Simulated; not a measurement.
# Phonon dispersion of As

A single layer of As with a hexagonal cell, 1.4 Å from its lowest to its highest nuclei, a = 3.606 Å in the plane. Frequencies computed with PBE by density-functional perturbation theory on 3 × 3 × 1 wavevectors (a plane-wave cutoff of 420 eV and 9 × 9 × 1 k-points). Acoustic and optical branches have colours of their own. The density of states is smoothed a little.

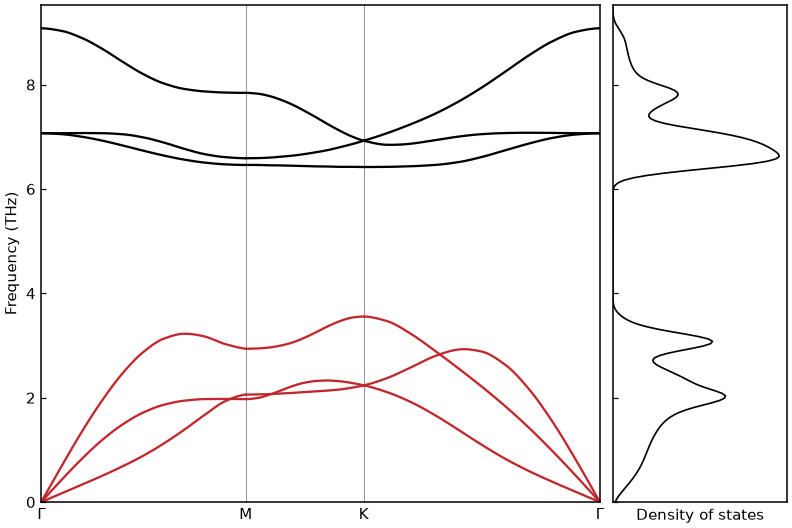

**How many atoms does the primitive cell hold, judging by the number of branches?** Two: there are 6 branches, three for each atom.

**What is the widest gap in the spectrum on these lines?** It runs from 3.56 to 6.42 THz, with three branches below it.

**What is the highest frequency on the path, in THz and in meV?** 9.08 THz, which is 37.6 meV.

Cost of the run (DFPT phonons and Raman tensors, PBE, As, 2 atoms, k-mesh 9×9×1, cutoff 420 eV, q-mesh 3×3×1): 4.7 min of wall time on 8 threads of Arm Neoverse V2, shared host.
